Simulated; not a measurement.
# States layer by layer in Cs/Ir(110)

The density of states of Cs/Ir(110), projected onto the atoms of each layer (PBE, 4 × 6 k-points in the plane). Symbols along the top name the layers, the dashed line is the Fermi level. The brightest or darkest 1 % of values share one colour.

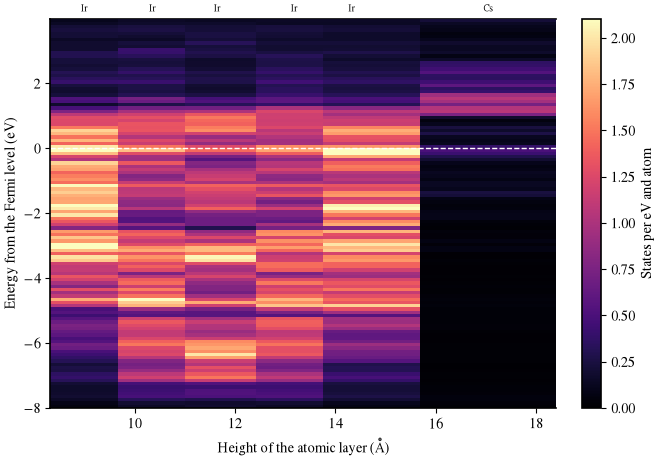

Within 1 eV of the Fermi level the Ir layer at 9.0 Å has the most states, 1.61 per eV and atom, and the Cs layer at 17.0 Å (one atom a cell, where full layers have four) the fewest, 0.19. There is one Cs atom to 41.7 Å² of surface. Cs sits on the upper face alone, in hollows; whether it would rather sit elsewhere isn't told here. The lower face is bare. Spin–orbit coupling is left out.

Unless a measurement is named, the values are calculated.

The run (relaxation of atoms and DOS, PBE, CsIr20, 21 atoms, k-mesh 4×6×1, cutoff 420 eV) took 9.5 min on 4 threads of Arm Neoverse V2, shared host.
